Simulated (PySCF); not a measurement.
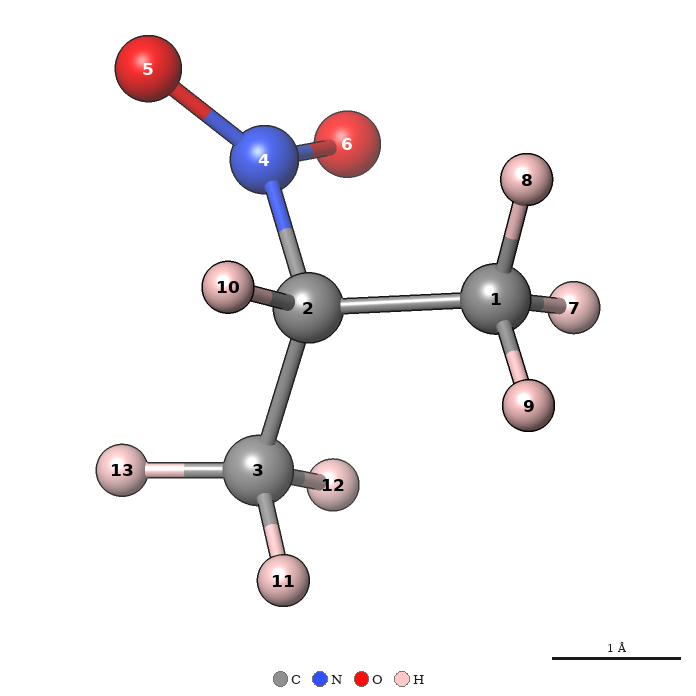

Orthographic view. Depth is shown by fading: the farther an atom, the more it takes the colour of the background. Computed geometry: PBE0-D3(BJ)/def2-SVP optimisation. No frequency run is at hand to confirm it as a minimum.

Write a Z-matrix (Å, degrees) in the order of the atom numbers, with these reference atoms: 2 to 1; 3 to 2, 1; 4 to 2, 1, 3; 5 to 4, 2, 1; 6 to 4, 5, 2; 7 to 1, 2, 4; 8 to 1, 7, 2; 9 to 1, 7, 8; 10 to 2, 4, 5; 11 to 3, 2, 10; 12 to 3, 11, 2; 13 to 3, 11, 12.

```
C  
C    1   1.515
C    2   1.517   1   113.6
N    2   1.512   1   109.0   3  -120.3
O    4   1.208   2   117.3   1  -125.7
O    4   1.209   5   125.7   2   178.9
H    1   1.099   2   110.3   4   -61.0
H    1   1.100   7   108.7   2  -122.4
H    1   1.099   7   108.8   8  -117.6
H    2   1.098   4   103.6   5    -7.1
H    3   1.099   2   109.6  10   -64.6
H    3   1.100  11   108.7   2   120.6
H    3   1.100  11   108.2  12   118.0
```

Time and hardware: the PBE0-D3(BJ)/def2-SVP geometry optimisation behind this (13 atoms in its input) took 29 s on one thread of Arm Neoverse V2, with a peak memory of 0.5 GiB. The host was shared with other jobs.
